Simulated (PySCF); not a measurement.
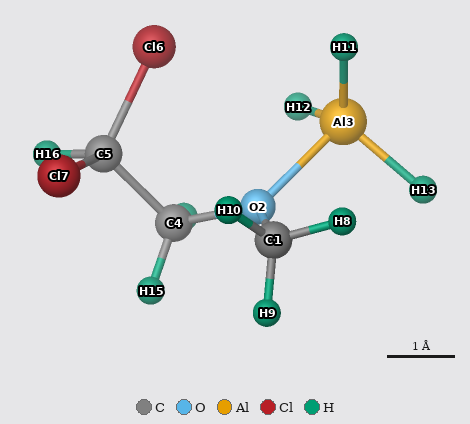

The structure as given in the input (ball-and-stick view, seen at an oblique angle; atoms are numbered from 1 in the order of the input). Sticks mark near contacts. Bond lengths as drawn: Al–H 1.57 to 1.58 Å, Al–O 1.92 Å, C–C 1.53 Å, C–Cl 1.77 to 1.78 Å, C–H 1.09 to 1.10 Å and C–O 1.40 to 1.41 Å.

Run report: C₃H₉AlCl₂O, excited-state calculation

The run: excited-state calculation of C₃H₉AlCl₂O, SMILES C[O+]([AlH3-])CC(Cl)Cl. Method and program: TDDFT PBE0/def2-SVPD, vertical, gas phase, core orbitals frozen in the response (PySCF 2.14.0).

The geometry comes from this level: GFN2-xTB.

Input
```
{"job": {"kind": "uv", "xc": "PBE0", "basis": "def2-SVPD", "nstates": 6, "ntriplets": 2}, "charge": 0, "multiplicity": 1}
C     -0.562200     1.545122     0.164990
O     -0.543486     0.161005    -0.125674
Al    -1.449090    -0.972830     1.124533
C      0.354017    -0.273865    -1.108671
C      1.759015    -0.536883    -0.561842
Cl     1.599401    -1.356802     1.000618
Cl     2.696042     0.969958    -0.379772
H     -1.332565     1.666249     0.927562
H     -0.831027     2.118850    -0.725527
H      0.394241     1.890473     0.557970
H     -0.783627    -0.608386     2.501359
H     -1.147771    -2.331528     0.379724
H     -2.843678    -0.295016     0.869606
H     -0.045168    -1.232314    -1.456669
H      0.397024     0.438864    -1.940611
H      2.331271    -1.173952    -1.239007
```

The first line tells a small driver script what to run in PySCF; the rest is the geometry in Å.

Machine: 1 CPU thread, shared host.

Command:
```bash
OMP_NUM_THREADS=1 python <driver script> task.json out
```

What the program printed
```
coarse grid: 14800 points
cycle   1  E = -1356.3957186026  dE =  6.603e-01  |g| = 5.140e-01  |ddm| = 5.423e+00
cycle   2  E = -1356.3247325906  dE =  7.099e-02  |g| = 7.868e-01  |ddm| = 2.063e+00
cycle   3  E = -1356.4611140902  dE = -1.364e-01  |g| = 5.694e-02  |ddm| = 1.236e+00
cycle   4  E = -1356.4618815010  dE = -7.674e-04  |g| = 1.786e-02  |ddm| = 1.230e-01
cycle   5  E = -1356.4619475937  dE = -6.609e-05  |g| = 7.814e-03  |ddm| = 4.245e-02
cycle   6  E = -1356.4619599929  dE = -1.240e-05  |g| = 2.160e-03  |ddm| = 1.257e-02
cycle   7  E = -1356.4619609726  dE = -9.797e-07  |g| = 3.634e-04  |ddm| = 3.558e-03
final grid: 128568 points
cycle   8  E = -1356.6197868655  dE = -4.561e-05  |g| = 9.088e-03  |ddm| = 1.231e-01
cycle   9  E = -1356.6197725279  dE =  1.434e-05  |g| = 1.277e-02  |ddm| = 2.448e-02
cycle  10  E = -1356.6198032525  dE = -3.072e-05  |g| = 1.188e-03  |ddm| = 1.371e-02
cycle  11  E = -1356.6198035895  dE = -3.370e-07  |g| = 2.224e-04  |ddm| = 2.219e-03
cycle  12  E = -1356.6198036010  dE = -1.148e-08  |g| = 7.363e-05  |ddm| = 5.358e-04
cycle  13  E = -1356.6198036021  dE = -1.110e-09  |g| = 3.194e-05  |ddm| = 1.785e-04
cycle  14  E = -1356.6198036024  dE = -2.519e-10  |g| = 4.932e-06  |ddm| = 6.302e-05
```

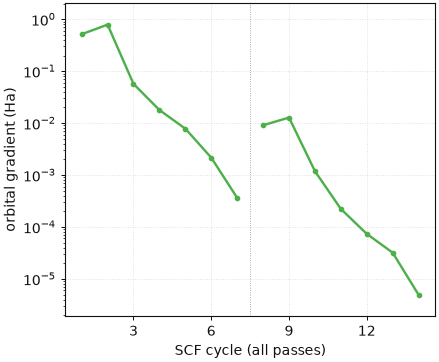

Convergence of the self-consistent field: orbital gradient against the SCF cycle. The dotted line marks the change from a coarse to the final integration grid. The first 7 cycles use a coarse grid, the final grid takes over at cycle 8, and the field converges after 14 cycles in all.

```
converged SCF energy = -1356.6198036024

Static polarisability (au): isotropic 99.105, principal 88.968 97.465 110.884

Singlet excitations
state   eV       nm        f      main configurations
  1   5.4797    226.3   0.00304   H->L 0.96
  2   5.8429    212.2   0.00143   H-1->L 0.96
  3   6.0353    205.4   0.00767   H->L+1 0.66, H->L+3 0.18, H->L+2 0.11
  4   6.2285    199.1   0.00170   H->L+2 0.63, H->L+1 0.24
  5   6.4511    192.2   0.01159   H-1->L+1 0.67, H-1->L+3 0.10, H->L+3 0.09
  6   6.4993    190.8   0.02573   H->L+3 0.62, H->L+2 0.20, H-1->L+1 0.11

Triplet excitations (Tamm-Dancoff, eV): 5.3604 5.6966
```

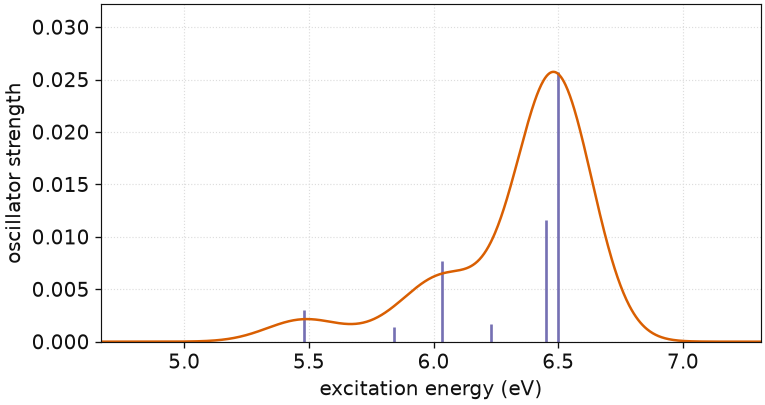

Computed excitations as sticks (degenerate states added up, dark ones marked on the axis), with a Gaussian envelope of 0.35 eV full width at half maximum, scaled to the tallest. Of the 6 states the lowest lies at 5.48 eV (f = 0.003); the strongest line is at 6.50 eV, or 191 nm (f = 0.026).

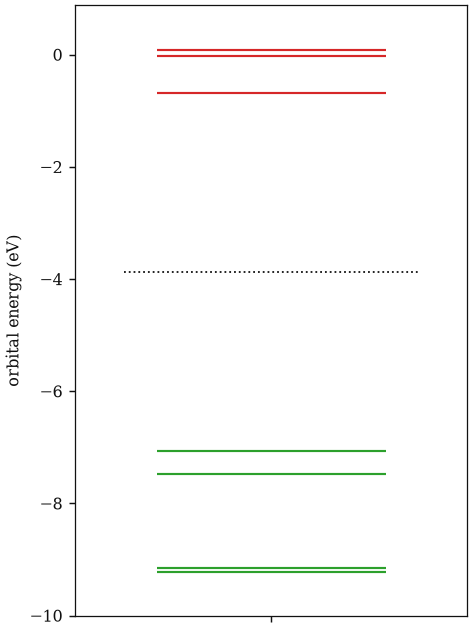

Orbital energies near the frontier; the dotted line parts filled from empty levels, and levels within 0.02 eV of each other stand side by side. Highest filled −7.06 eV, lowest empty −0.68 eV, 6.38 eV apart.

Key numbers

```tsv
quantity	value
outcome	converged
total energy	−1356.619804 hartree
HOMO	−7.06 eV
LUMO	−0.68 eV
dipole moment	5.11 D
mean polarisability	99.11 a.u.
lowest singlet excitation	5.48 eV
wall time	69 s
peak memory	0.97 GiB
```

Hardware used: one thread of Arm Neoverse N1. The machine was shared with other jobs.
